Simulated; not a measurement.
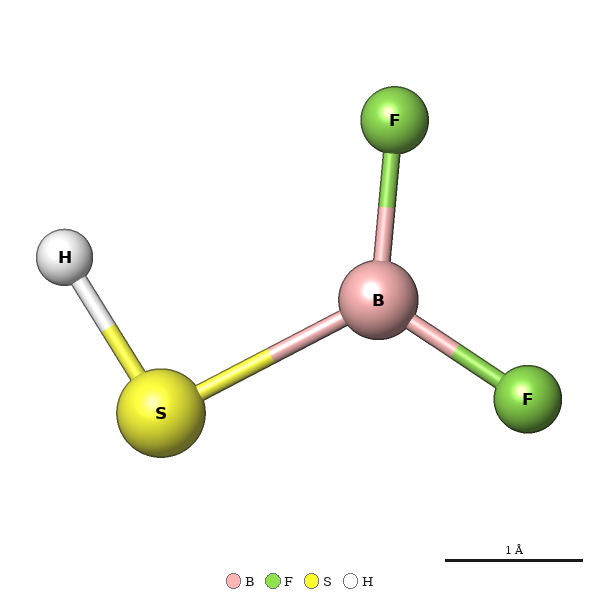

Figure made from data computed with an electronic-structure code.

Rendered structure (ball-and-stick style).

Describe the molecule.

The molecule is BF₂HS. The point group is Cs. All atoms lie on one plane. Coordination: 1 B trigonal planar; 1 S bent.

Time and hardware: the PBE0-D4/def2-TZVP relaxation behind this (5 atoms in its input) took 9.5 s of wall time on 4 threads of Arm Neoverse N1. The host was shared with other jobs. The program was a development build.
